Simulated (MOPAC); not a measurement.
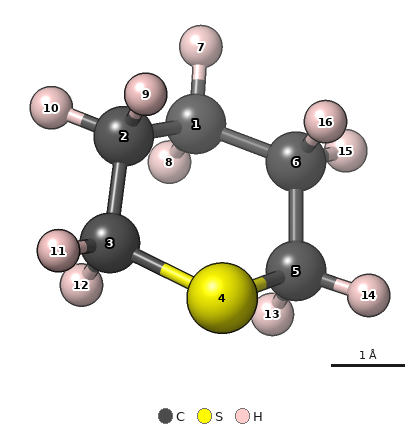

Figure 1. The structure as given in the input (ball-and-stick view, seen at a tilt; atoms are numbered from 1 in the order of the input). Bond lengths as drawn: C–C 1.51 to 1.53 Å, C–H 1.08 to 1.11 Å and C–S 1.79 to 1.81 Å.

**Geometry relaxation, with input and output: C5H10S (part 1 of 3)**

- system: C5H10S (thiane), SMILES C1CCSCC1
- method: PM6-ORG, closed shell, dispersion built in (MOPAC 23.2.5)

The atoms were displaced at random from an optimised geometry.

Input (run.mop)
```
pm6-org charge=0 cycles=300 disp gnorm=0.02 ef bonds mullik aux(precision=6) threads=1
thiane

C     -0.395031    -0.010415     1.122805
C      1.066102    -0.275760     0.844906
C      1.282763    -0.913613    -0.522537
S      0.719929     0.160309    -1.872840
C     -0.960082     0.396318    -1.311277
C     -1.024309     0.927640     0.126469
H     -0.517815     0.396357     2.136334
H     -0.963143    -0.960567     1.116893
H      1.651175     0.637349     0.925367
H      1.467410    -0.981263     1.605433
H      2.360314    -1.075226    -0.724470
H      0.780537    -1.875072    -0.593722
H     -1.520173    -0.536114    -1.411141
H     -1.384684     1.111414    -2.011967
H     -2.090963     1.089005     0.377497
H     -0.529418     1.891483     0.166126
```

Run as:
```bash
mopac run.mop
```

Output
```
MOPAC v23.2.5
PM6-ORG CALCULATION RESULTS

 *  PM6-ORG    - The PM6-ORG Hamiltonian to be used
 *
 *
 *
 *                 CHARGE ON SYSTEM = 0
 *
 *
 *
 *  EF         - USE EF ROUTINE FOR MINIMUM SEARCH
 *  THREADS=1  - MULTI-THREADING NOT USED
 *  CYCLES=    - DO A MAXIMUM OF 300 STEPS
 *  GNORM      - EXIT WHEN GRADIENT NORM DROPS BELOW 0.020
 *  AUX        - OUTPUT AUXILIARY INFORMATION
 *  DISP       - PRINT DISPERSION AND HYDROGEN BOND ENERGIES
 *  BONDS      - FINAL BOND-ORDER MATRIX TO BE PRINTED
 *  MULLIK     - THE MULLIKEN ANALYSIS TO BE PERFORMED
pm6-org charge=0 cycles=300 disp gnorm=0.02 ef bonds mullik aux(precision=6) threads=1
 thiane

   ATOM   CHEMICAL          X               Y               Z
  NUMBER   SYMBOL      (ANGSTROMS)     (ANGSTROMS)     (ANGSTROMS)

     1       C         -0.39503100  *  -0.01041500  *   1.12280500  *
     2       C          1.06610200  *  -0.27576000  *   0.84490600  *
     3       C          1.28276300  *  -0.91361300  *  -0.52253700  *
     4       S          0.71992900  *   0.16030900  *  -1.87284000  *
     5       C         -0.96008200  *   0.39631800  *  -1.31127700  *
     6       C         -1.02430900  *   0.92764000  *   0.12646900  *
     7       H         -0.51781500  *   0.39635700  *   2.13633400  *
     8       H         -0.96314300  *  -0.96056700  *   1.11689300  *
     9       H          1.65117500  *   0.63734900  *   0.92536700  *
    10       H          1.46741000  *  -0.98126300  *   1.60543300  *
    11       H          2.36031400  *  -1.07522600  *  -0.72447000  *
    12       H          0.78053700  *  -1.87507200  *  -0.59372200  *
    13       H         -1.52017300  *  -0.53611400  *  -1.41114100  *
    14       H         -1.38468400  *   1.11141400  *  -2.01196700  *
    15       H         -2.09096300  *   1.08900500  *   0.37749700  *
    16       H         -0.52941800  *   1.89148300  *   0.16612600  *

          CARTESIAN COORDINATES

    NO.       ATOM           X           Y           Z

     1         C         -0.3950     -0.0104      1.1228
     2         C          1.0661     -0.2758      0.8449
     3         C          1.2828     -0.9136     -0.5225
     4         S          0.7199      0.1603     -1.8728
     5         C         -0.9601      0.3963     -1.3113
     6         C         -1.0243      0.9276      0.1265
     7         H         -0.5178      0.3964      2.1363
     8         H         -0.9631     -0.9606      1.1169
     9         H          1.6512      0.6373      0.9254
    10         H          1.4674     -0.9813      1.6054
    11         H          2.3603     -1.0752     -0.7245
    12         H          0.7805     -1.8751     -0.5937
    13         H         -1.5202     -0.5361     -1.4111
    14         H         -1.3847      1.1114     -2.0120
    15         H         -2.0910      1.0890      0.3775
    16         H         -0.5294      1.8915      0.1661

           Empirical Formula: C5 H10 S  =    16 atoms

      MOLECULAR POINT GROUP   :   Cs

      RHF CALCULATION, NO. OF DOUBLY OCCUPIED LEVELS = 18

          Geometry optimization using EF

          DIAGONAL MATRIX USED AS START HESSIAN
```

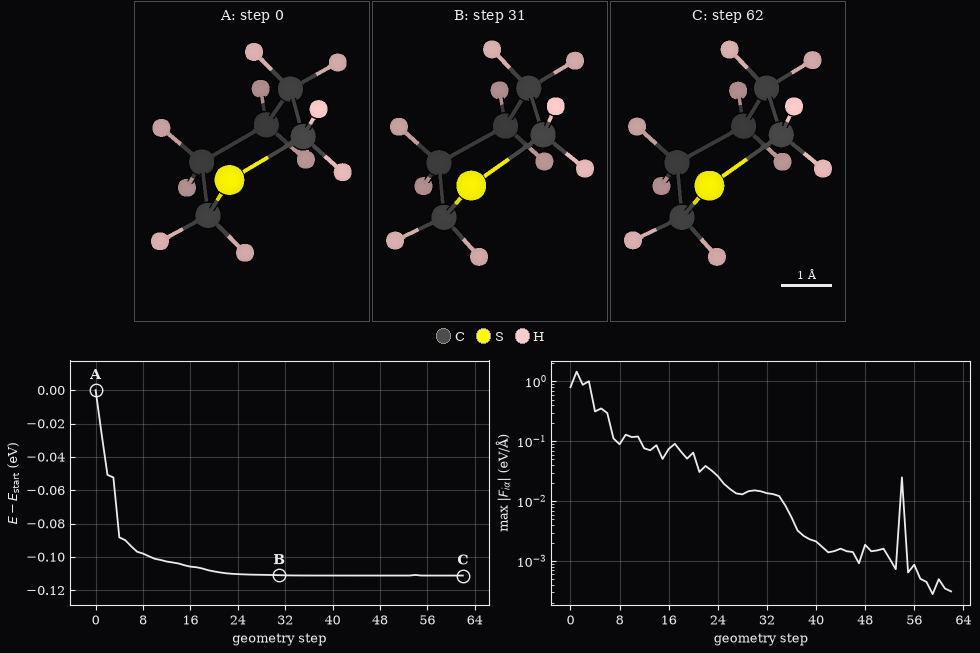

Figure 2. Frames of the relaxation (ball-and-stick view, seen at a tilt) above the curves, on which the letters mark them (steps are counted from 0).

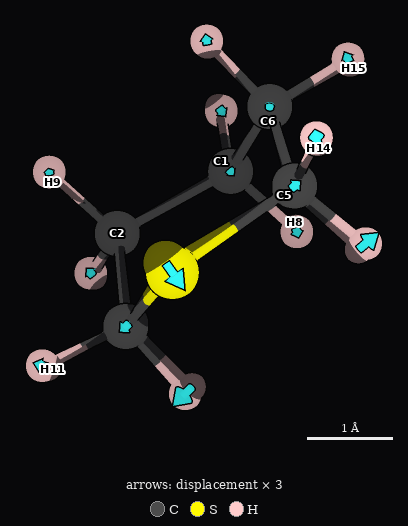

Figure 3. Start (faint) and end (solid) with the displacements as teal arrows, magnified 3 times (ball-and-stick view, seen at a tilt). The two geometries are laid on each other by the best rigid fit. The largest move after the best rigid fit is that of S4, 0.14 Å. Largest moves by element: S 0.14 Å, H 0.13 Å, C 0.06 Å. Among the contacts that change: S4–C5 1.787 → 1.824 Å, C1–C2 1.511 → 1.535 Å, C6–H16 1.084 → 1.104 Å, C2–H9 1.087 → 1.104 Å. Among the angles that change: C3–S4–C5 97.8° → 101.8°, C5–C6–H16 108.8° → 111.4°, H15–C6–H16 107.6° → 105.0°. After 62 geometry steps the energy has fallen by 0.111 eV. Largest force component: 0.8 eV/Å at the start, 0.00031 eV/Å at the end. (Atoms are counted from 1 in the order of the input.)

```
 CYCLE:     1 TIME:   0.000 TIME LEFT:  2.00D  GRAD.:    54.699 HEAT: -13.88381
 CYCLE:     2 TIME:   0.008 TIME LEFT:  2.00D  GRAD.:    58.555 HEAT: -14.48341
 CYCLE:     3 TIME:   0.000 TIME LEFT:  2.00D  GRAD.:    49.869 HEAT: -15.05569
 CYCLE:     4 TIME:   0.008 TIME LEFT:  2.00D  GRAD.:    51.168 HEAT: -15.09134
 CYCLE:     5 TIME:   0.000 TIME LEFT:  2.00D  GRAD.:    17.899 HEAT: -15.92036
 CYCLE:     6 TIME:   0.008 TIME LEFT:  2.00D  GRAD.:    18.835 HEAT: -15.95893
 CYCLE:     7 TIME:   0.000 TIME LEFT:  2.00D  GRAD.:    14.819 HEAT: -16.04276
 CYCLE:     8 TIME:   0.000 TIME LEFT:  2.00D  GRAD.:     7.618 HEAT: -16.11846
 CYCLE:     9 TIME:   0.008 TIME LEFT:  2.00D  GRAD.:     6.045 HEAT: -16.14408
 CYCLE:    10 TIME:   0.000 TIME LEFT:  2.00D  GRAD.:     5.721 HEAT: -16.18133
 CYCLE:    11 TIME:   0.000 TIME LEFT:  2.00D  GRAD.:     6.765 HEAT: -16.21665
 CYCLE:    12 TIME:   0.008 TIME LEFT:  2.00D  GRAD.:     6.641 HEAT: -16.23311
 CYCLE:    13 TIME:   0.000 TIME LEFT:  2.00D  GRAD.:     4.905 HEAT: -16.25430
 CYCLE:    14 TIME:   0.000 TIME LEFT:  2.00D  GRAD.:     3.877 HEAT: -16.26730
 CYCLE:    15 TIME:   0.000 TIME LEFT:  2.00D  GRAD.:     4.139 HEAT: -16.28141
 CYCLE:    16 TIME:   0.008 TIME LEFT:  2.00D  GRAD.:     3.223 HEAT: -16.30554
 CYCLE:    17 TIME:   0.000 TIME LEFT:  2.00D  GRAD.:     4.274 HEAT: -16.32506
 CYCLE:    18 TIME:   0.000 TIME LEFT:  2.00D  GRAD.:     5.115 HEAT: -16.33308
 CYCLE:    19 TIME:   0.000 TIME LEFT:  2.00D  GRAD.:     3.471 HEAT: -16.34999
 CYCLE:    20 TIME:   0.008 TIME LEFT:  2.00D  GRAD.:     3.165 HEAT: -16.37443
 CYCLE:    21 TIME:   0.000 TIME LEFT:  2.00D  GRAD.:     3.036 HEAT: -16.39092
 CYCLE:    22 TIME:   0.000 TIME LEFT:  2.00D  GRAD.:     2.122 HEAT: -16.40502
 CYCLE:    23 TIME:   0.000 TIME LEFT:  2.00D  GRAD.:     1.984 HEAT: -16.41657
 CYCLE:    24 TIME:   0.008 TIME LEFT:  2.00D  GRAD.:     1.784 HEAT: -16.42362
 CYCLE:    25 TIME:   0.000 TIME LEFT:  2.00D  GRAD.:     1.434 HEAT: -16.42840
 CYCLE:    26 TIME:   0.000 TIME LEFT:  2.00D  GRAD.:     1.198 HEAT: -16.43203
 CYCLE:    27 TIME:   0.000 TIME LEFT:  2.00D  GRAD.:     1.013 HEAT: -16.43488
 CYCLE:    28 TIME:   0.008 TIME LEFT:  2.00D  GRAD.:     0.795 HEAT: -16.43663
 CYCLE:    29 TIME:   0.000 TIME LEFT:  2.00D  GRAD.:     0.679 HEAT: -16.43804
 CYCLE:    30 TIME:   0.000 TIME LEFT:  2.00D  GRAD.:     0.739 HEAT: -16.43931
 CYCLE:    31 TIME:   0.008 TIME LEFT:  2.00D  GRAD.:     0.837 HEAT: -16.44111
 CYCLE:    32 TIME:   0.000 TIME LEFT:  2.00D  GRAD.:     0.894 HEAT: -16.44326
 CYCLE:    33 TIME:   0.000 TIME LEFT:  2.00D  GRAD.:     0.807 HEAT: -16.44515
 CYCLE:    34 TIME:   0.000 TIME LEFT:  2.00D  GRAD.:     0.677 HEAT: -16.44640
 CYCLE:    35 TIME:   0.008 TIME LEFT:  2.00D  GRAD.:     0.580 HEAT: -16.44706
 CYCLE:    36 TIME:   0.000 TIME LEFT:  2.00D  GRAD.:     0.465 HEAT: -16.44750
 CYCLE:    37 TIME:   0.000 TIME LEFT:  2.00D  GRAD.:     0.341 HEAT: -16.44777
 CYCLE:    38 TIME:   0.000 TIME LEFT:  2.00D  GRAD.:     0.223 HEAT: -16.44787
 CYCLE:    39 TIME:   0.008 TIME LEFT:  2.00D  GRAD.:     0.167 HEAT: -16.44790
 CYCLE:    40 TIME:   0.000 TIME LEFT:  2.00D  GRAD.:     0.151 HEAT: -16.44790
 CYCLE:    41 TIME:   0.000 TIME LEFT:  2.00D  GRAD.:     0.137 HEAT: -16.44794
 CYCLE:    42 TIME:   0.000 TIME LEFT:  2.00D  GRAD.:     0.110 HEAT: -16.44799
 CYCLE:    43 TIME:   0.008 TIME LEFT:  2.00D  GRAD.:     0.103 HEAT: -16.44809
 CYCLE:    44 TIME:   0.000 TIME LEFT:  2.00D  GRAD.:     0.097 HEAT: -16.44812
 CYCLE:    45 TIME:   0.000 TIME LEFT:  2.00D  GRAD.:     0.080 HEAT: -16.44814
 CYCLE:    46 TIME:   0.000 TIME LEFT:  2.00D  GRAD.:     0.069 HEAT: -16.44813
 CYCLE:    47 TIME:   0.008 TIME LEFT:  2.00D  GRAD.:     0.095 HEAT: -16.44809
 CYCLE:    48 TIME:   0.000 TIME LEFT:  2.00D  GRAD.:     0.078 HEAT: -16.44812
 CYCLE:    49 TIME:   0.000 TIME LEFT:  2.00D  GRAD.:     0.122 HEAT: -16.44820
 CYCLE:    50 TIME:   0.000 TIME LEFT:  2.00D  GRAD.:     0.084 HEAT: -16.44815
 CYCLE:    51 TIME:   0.008 TIME LEFT:  2.00D  GRAD.:     0.065 HEAT: -16.44815
 CYCLE:    52 TIME:   0.000 TIME LEFT:  2.00D  GRAD.:     0.072 HEAT: -16.44815
 CYCLE:    53 TIME:   0.000 TIME LEFT:  2.00D  GRAD.:     0.050 HEAT: -16.44819
 CYCLE:    54 TIME:   0.000 TIME LEFT:  2.00D  GRAD.:     0.037 HEAT: -16.44822
 CYCLE:    55 TIME:   0.008 TIME LEFT:  2.00D  GRAD.:     1.427 HEAT: -16.43970
 CYCLE:    56 TIME:   0.000 TIME LEFT:  2.00D  GRAD.:     0.034 HEAT: -16.44827
 CYCLE:    57 TIME:   0.000 TIME LEFT:  2.00D  GRAD.:     0.042 HEAT: -16.44827
 CYCLE:    58 TIME:   0.008 TIME LEFT:  2.00D  GRAD.:     0.031 HEAT: -16.44827
 CYCLE:    59 TIME:   0.000 TIME LEFT:  2.00D  GRAD.:     0.027 HEAT: -16.44824
 CYCLE:    60 TIME:   0.000 TIME LEFT:  2.00D  GRAD.:     0.022 HEAT: -16.44823
 CYCLE:    61 TIME:   0.000 TIME LEFT:  2.00D  GRAD.:     0.023 HEAT: -16.44821
 CYCLE:    62 TIME:   0.000 TIME LEFT:  2.00D  GRAD.:     0.022 HEAT: -16.44821
 CYCLE:    63 TIME:   0.008 TIME LEFT:  2.00D  GRAD.:     0.016 HEAT: -16.44824

     GRADIENT =  0.01633 IS LESS THAN CUTOFF =  0.02000

 -------------------------------------------------------------------------------
 pm6-org charge=0 cycles=300 disp gnorm=0.02 ef bonds mullik aux(precision=6) threads=1
 thiane

     GEOMETRY OPTIMISED USING EIGENVECTOR FOLLOWING (EF).
     SCF FIELD WAS ACHIEVED

                              PM6-ORG CALCULATION

          FINAL HEAT OF FORMATION =        -16.44824 KCAL/MOL =     -68.81942 KJ/MOL

          TOTAL ENERGY            =     -21308.18742 KCAL/MOL = ELECTRONIC ENERGY + CORE-CORE REPULSION
          ENERGY OF ATOMS         =      21311.97953 KCAL/MOL
                              SUM =          3.79211 KCAL/MOL
          DISPERSION ENERGY       =        -30.86772 KCAL/MOL
          H - H CORRECTION ENERGY =         10.62738 KCAL/MOL
                              SUM =        -16.44824 KCAL/MOL = FINAL HEAT OF FORMATION

          TOTAL ENERGY            =       -924.01046 EV
          ELECTRONIC ENERGY       =      -4246.62526 EV
          CORE-CORE REPULSION     =       3322.61480 EV
          COSMO AREA              =        137.24 SQUARE ANGSTROMS
          COSMO VOLUME            =        134.41 CUBIC ANGSTROMS

          GRADIENT NORM           =          0.01633          =       0.00408 PER ATOM
          IONIZATION POTENTIAL    =          8.461292 EV
          HOMO LUMO ENERGIES (EV) =         -8.461  0.376
          NO. OF FILLED LEVELS    =         18
          MOLECULAR WEIGHT        =        102.1940         POINT GROUP:  Cs

          MOLECULAR DIMENSIONS (Angstroms)

            Atom       Atom       Distance
            H    14    H    10     5.11607
            H    15    H    11     4.38526
            H    13    H    16     2.85405

          SCF CALCULATIONS        =         69

          WALL-CLOCK TIME         =      0.148 SECONDS
          COMPUTATION TIME        =      0.142 SECONDS

   ATOM   CHEMICAL          X               Y               Z
  NUMBER   SYMBOL      (ANGSTROMS)     (ANGSTROMS)     (ANGSTROMS)

     1       C         -0.41360341  *  -0.04503787  *   1.10872898  *
     2       C          1.08280686  *  -0.27514680  *   0.85426336  *
     3       C          1.34827612  *  -0.91280216  *  -0.51099511  *
     4       S          0.69387221  *   0.08060253  *  -1.89368441  *
     5       C         -0.99677719  *   0.45224096  *  -1.31867078  *
     6       C         -1.03326401  *   0.95763231  *   0.12504728  *
     7       H         -0.54818700  *   0.33164195  *   2.13602584  *
     8       H         -0.96002016  *  -1.00337160  *   1.07433643  *
     9       H          1.64246446  *   0.66906861  *   0.97445489  *
    10       H          1.48426840  *  -0.94588021  *   1.63324395  *
    11       H          2.42805413  *  -1.00071351  *  -0.70626951  *
    12       H          0.90144380  *  -1.91741708  *  -0.57279432  *
    13       H         -1.60352373  *  -0.45938282  *  -1.43487831  *
    14       H         -1.37700690  *   1.21346692  *  -2.01702326  *
    15       H         -2.08636746  *   1.13510865  *   0.40308668  *
    16       H         -0.54304879  *   1.94240193  *   0.22060592  *

                             CARTESIAN COORDINATES

   1    C       -0.413603410    -0.045037872     1.108728982
   2    C        1.082806860    -0.275146802     0.854263361
   3    C        1.348276123    -0.912802157    -0.510995113
   4    S        0.693872214     0.080602529    -1.893684407
   5    C       -0.996777194     0.452240958    -1.318670785
   6    C       -1.033264008     0.957632314     0.125047279
   7    H       -0.548186996     0.331641948     2.136025841
   8    H       -0.960020155    -1.003371596     1.074336435
   9    H        1.642464458     0.669068607     0.974454886
  10    H        1.484268397    -0.945880205     1.633243954
  11    H        2.428054130    -1.000713513    -0.706269510
  12    H        0.901443805    -1.917417079    -0.572794324
  13    H       -1.603523729    -0.459382821    -1.434878308
  14    H       -1.377006898     1.213466917    -2.017023263
  15    H       -2.086367461     1.135108653     0.403086682
  16    H       -0.543048794     1.942401930     0.220605915

           Empirical Formula: C5 H10 S  =    16 atoms

      MOLECULAR POINT GROUP   :   Cs

                  EIGENVALUES
 -32.96537 -25.72271 -24.54826 -21.50829 -20.85402 -19.65299 -17.21896 -16.32265
 -15.87211 -15.06173 -14.36319 -14.06655 -13.08824 -12.82048 -12.38788 -11.66387
 -10.67339  -8.46129   0.37561   0.78935   1.81398   1.89938   1.98392   2.89531
   3.58987   4.00019   4.06347   4.16963   4.49033   5.53081   5.65442   5.78307
   5.88728   5.99762   6.17359   6.21634   6.35770   6.44357   6.53400

              NET ATOMIC CHARGES AND DIPOLE CONTRIBUTIONS

  ATOM NO.   TYPE          CHARGE      No. of ELECS.   s-Pop       p-Pop       d-Pop
    1          C          -0.092549        4.0925     1.00173     3.09082
    2          C          -0.095724        4.0957     1.00217     3.09356
    3          C          -0.039898        4.0399     1.01858     3.02132
    4          S          -0.233286        6.2333     1.93295     4.20451     0.09582
    5          C          -0.039866        4.0399     1.01859     3.02128
    6          C          -0.095732        4.0957     1.00217     3.09356
    7          H           0.051404        0.9486     0.94860
    8          H           0.052302        0.9477     0.94770
    9          H           0.062501        0.9375     0.93750
   10          H           0.052939        0.9471     0.94706
   11          H           0.069073        0.9309     0.93093
   12          H           0.062155        0.9378     0.93785
   13          H           0.062154        0.9378     0.93785
   14          H           0.069068        0.9309     0.93093
   15          H           0.052936        0.9471     0.94706
   16          H           0.062523        0.9375     0.93748
 DIPOLE           X         Y         Z       TOTAL
 POINT-CHG.    -0.744    -0.273     1.700     1.876
 HYBRID        -0.168    -0.118     0.288     0.354
 SUM           -0.912    -0.391     1.988     2.222

          ATOMIC ORBITAL ELECTRON POPULATIONS

     Atom    s        px        py        pz      x^2-y^2     xz        z^2       yz        xy
    1  C   1.00173   0.99986   1.05025   1.04071
    2  C   1.00217   1.01273   1.07719   1.00363
    3  C   1.01858   1.05856   1.01494   0.94782
    4  S   1.93295   1.15786   1.70568   1.34097   0.02335   0.02187   0.01386   0.02057   0.01618
    5  C   1.01859   0.93865   1.07174   1.01090
    6  C   1.00217   1.07086   1.04083   0.98187
    7  H   0.94860
    8  H   0.94770
    9  H   0.93750
   10  H   0.94706
   11  H   0.93093
   12  H   0.93785
   13  H   0.93785
   14  H   0.93093
   15  H   0.94706
   16  H   0.93748

          BONDING CONTRIBUTION OF EACH M.O.

  0.7853  1.9251  2.0179  1.8839  2.0318  1.9471  1.9478  1.9635  1.9099  1.8880
  2.0090  2.0247  1.9811  1.9112  1.9514  2.0135  1.5751  0.1821 -0.6486 -1.0102
 -0.0860 -0.0495 -0.0313 -1.0181 -1.3642 -1.9791 -1.9609 -2.0101 -1.9348 -1.9625
 -1.9840 -1.9701 -1.9837 -1.9670 -2.0052 -1.9693 -1.9764 -2.0134 -2.0242

            (VALENCIES)   BOND ORDERS

     1  C     (3.992)     2  C 1.004     6  C 1.004     8  H 0.983     7  H 0.981

     2  C     (3.990)     3  C 1.005     1  C 1.004     9  H 0.982    10  H 0.978     4  S 0.010

     3  C     (3.980)     2  C 1.005     4  S 0.992    12  H 0.983    11  H 0.977

     4  S     (2.052)     3  C 0.992     5  C 0.992     2  C 0.010     6  C 0.010

     5  C     (3.980)     6  C 1.005     4  S 0.992    13  H 0.983    14  H 0.977

     6  C     (3.990)     5  C 1.005     1  C 1.004    16  H 0.982    15  H 0.978     4  S 0.010

     7  H     (0.997)     1  C 0.981

     8  H     (0.997)     1  C 0.983

     9  H     (0.996)     2  C 0.982

    10  H     (0.997)     2  C 0.978
```
